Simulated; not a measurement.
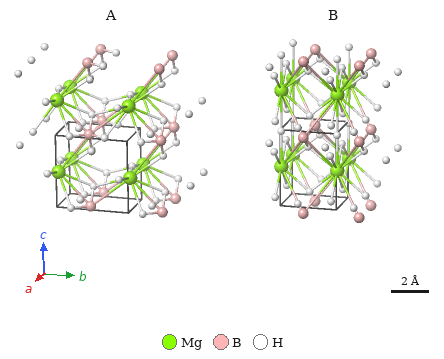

Two geometries of solid MgBH$_{5}$ (built on the SiSnPd5-123 type type), drawn at one scale. One is the start of a relaxation, the other its converged end. Style: ball-and-stick. Shown: the cell of the calculation, repeated 2 × 2 × 2 with one cell outlined, slightly off an axis.

Computed with an electronic-structure code, DFT, PBEsol, plane waves, PAW. (plane-wave cutoff 420 eV; k-point mesh 6 × 6 × 4; occupations fermi dirac; smearing width 0.05 eV; no spin polarisation; cell and atoms relaxed; force threshold 0.01 eV/Å; at most 120 steps)

Q: Which geometry has the lower energy?

A: Structure A is the relaxed one. Case: shaken. The energy falls by 938 meV per atom in 32 accepted moves (37 points after the start). The largest force component goes from 1.3 to 0.0012 eV/Å. The pressure goes from 2.03 to 0.00 GPa. The line search rejected the trial steps at points 26, 34 of the run, counted from 0. The SCF was repeated 3 times at an unchanged geometry on a basis and grid sized afresh for the cell, which shifted the energy by 14.5 meV per atom at most. The largest move relative to the cell is that of an H atom, 1.65 Å along [3 −2 1]. By element the largest moves are H 1.65 Å, B 1.21 Å, Mg 0.49 Å. The drawn cell changes as follows: a 3.060 → 3.606 Å (+17.9 %), b 3.109 → 3.990 Å (+28.3 %), c 4.222 → 3.994 Å (−5.4 %), α 91.6° → 93.2°, β 90.5° → 88.7°, γ 89.9° → 88.7°; the volume changes by +42.8 %. Some distances before and after: H–Mg 2.082 → 3.448 Å, B–H 2.125 → 1.224 Å, H–Mg 1.955 → 2.737 Å, H–Mg 2.043 → 2.732 Å. Near contacts open, among them: H–Mg (1.96 → 2.74 Å), H–Mg (2.08 → 3.45 Å). Bond angles that change, for instance: Mg–H–Mg 106.8° → 156.8°, H–Mg–H 106.8° → 156.8°, H–Mg–H 171.4° → 122.6°. The space group (tolerance 0.01 Å) goes from P1 (No. 1) to C2 (No. 5).

The PBEsol relaxation behind this (7 atoms in its input) took 64 s on 4 threads of Arm Neoverse V1, with a peak memory of 0.44 GiB. Command: `dft run input.yaml --threads 4 --pin off --max-ram 4608MiB --backend cpu --events-out ev --progress --plain --runs-dir out`. The host was shared, so the time is rough. The program was a development build.
